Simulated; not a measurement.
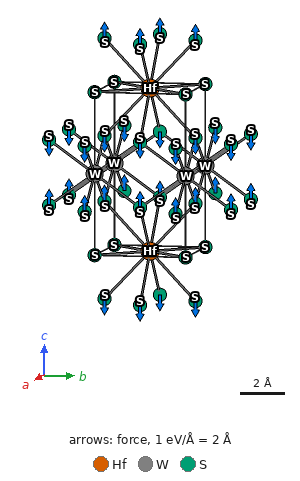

Starting geometry of a crystal of HfWS5 (a generated structure, set up in P4/mmm) (coarse preliminary run) with the computed forces as blue arrows. A ball-and-stick model of the cell of the calculation, seen slightly off an axis.

All numbers below come from DFT PBE, scalar-relativistic, plane waves, PAW. Settings: plane-wave cutoff 420 eV; k-point mesh 4 × 4 × 2; occupations gaussian; smearing width 0.1 eV; no spin polarisation; cell and atoms relaxed; force threshold 0.04 eV/Å; at most 70 steps.

What follows when this structure is relaxed?

It isn't relaxed: the largest force vector, on S atoms, is 0.39 eV/Å. Measured relative to the changing cell, the final displacements run against the starting forces (cosine between the two patterns −1.00). After 5 accepted moves (7 points after the start) the energy has fallen by 262 meV per atom. Largest force component: 0.39 eV/Å at the start, 0.034 eV/Å at the end. Pressure: −14.64 GPa at the start and 0.27 GPa at the end. The line search rejected the trial step at point 5 of the run, counted from 0. The SCF was repeated once at an unchanged geometry on a basis and grid sized afresh for the cell, which shifted the energy by 0.2 meV per atom at most. The largest moves relative to the cell, 0.095 Å, are those of S atoms. W and Hf stay in place. Cell: a = b 4.308 → 4.339 Å (+0.7 %), c 7.596 → 6.173 Å (−18.7 %). Volume −17.6 %. Among the contacts that change: S–W 3.798 → 3.086 Å, S–S 3.053 → 2.670 Å, Hf–S 3.131 → 2.788 Å, S–S 3.131 → 2.788 Å. New near contacts form: S–W (3.80 → 3.09 Å). Among the angles between lasting bonds that change: Hf–S–Hf 87.0° → 102.2°, W–S–W 109.4° → 116.8°, Hf–S–W 114.8° → 109.2°. The space group stays P4/mmm (No. 123). Cost: 31 s on 1 thread of Intel(R) Xeon(R) 6975P-C (Granite Rapids) (shared host), peak memory 0.51 GiB.

Limits of the set-up: the k-point mesh may be coarse for a cell with partly filled bands.
